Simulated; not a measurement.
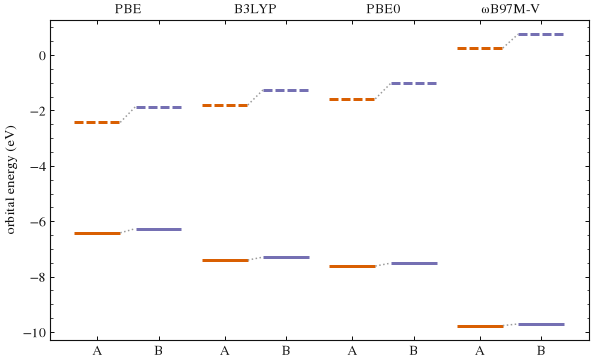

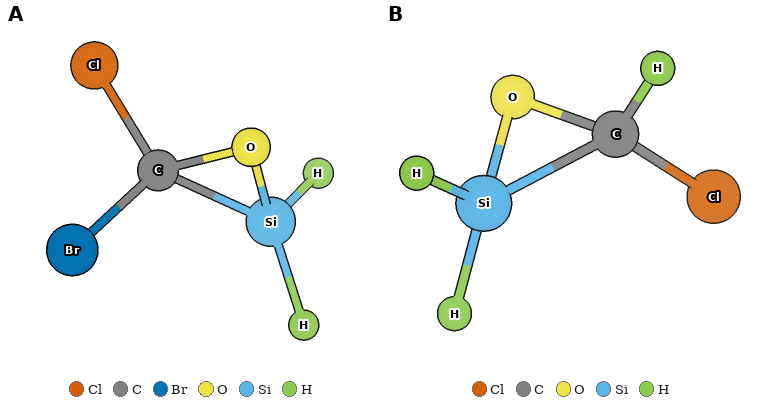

One change: A, CH₂BrClOSi (SMILES Cl[C@]1(Br)O[SiH2]1), becomes B, CH₃ClOSi (SMILES Cl[C@H]1O[SiH2]1). Br on C is replaced by H. HOMO (solid) and LUMO (dashed) computed in def2-TZVPP at PBE0-D4/def2-TZVP geometries, both minima by their frequencies, gas phase. Empty levels above zero depend strongly on the basis.

> What does the change do to HOMO and LUMO?

PBE: the HOMO rises by 0.15 eV, the LUMO rises by 0.57 eV, and the separation goes from 3.99 to 4.41 eV. B3LYP: the HOMO rises by 0.11 eV, the LUMO rises by 0.55 eV, and the separation goes from 5.60 to 6.04 eV. PBE0: the HOMO rises by 0.10 eV, the LUMO rises by 0.56 eV, and the separation goes from 6.04 to 6.49 eV. ωB97M-V: the HOMO rises by 0.06 eV, the LUMO rises by 0.50 eV, and the separation goes from 10.02 to 10.46 eV.

> Do the functionals agree on the effect?

They agree on the direction for both levels; the HOMO shift lies between 0.06 and 0.15 eV and the LUMO shift between 0.50 and 0.57 eV, while the separations themselves differ by up to 6.1 eV between functionals.
